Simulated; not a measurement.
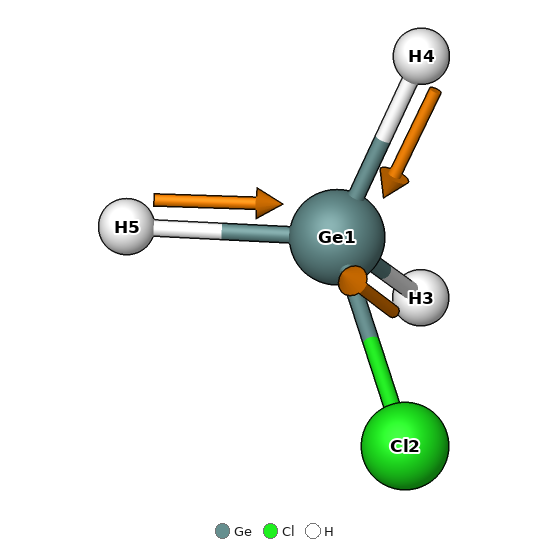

The arrows show one normal mode. Harmonic vibrations computed with RKS PBE0-D4/def2-TZVP at a stationary point of the same level.

What kind of motion is it?

Answer. Mostly in-phase stretching of 3 Ge–H bonds.

Estimate its harmonic wavenumber.

Answer. 2178 cm⁻¹; it is mode 7 of 9 counted from the lowest.

The PBE0-D4/def2-TZVP vibrational analysis behind this (5 atoms in its input) needed 37 s (wall time) on 4 threads of Intel Xeon at 2.5 GHz. The host was shared, so the time is rough. The program was a development build.
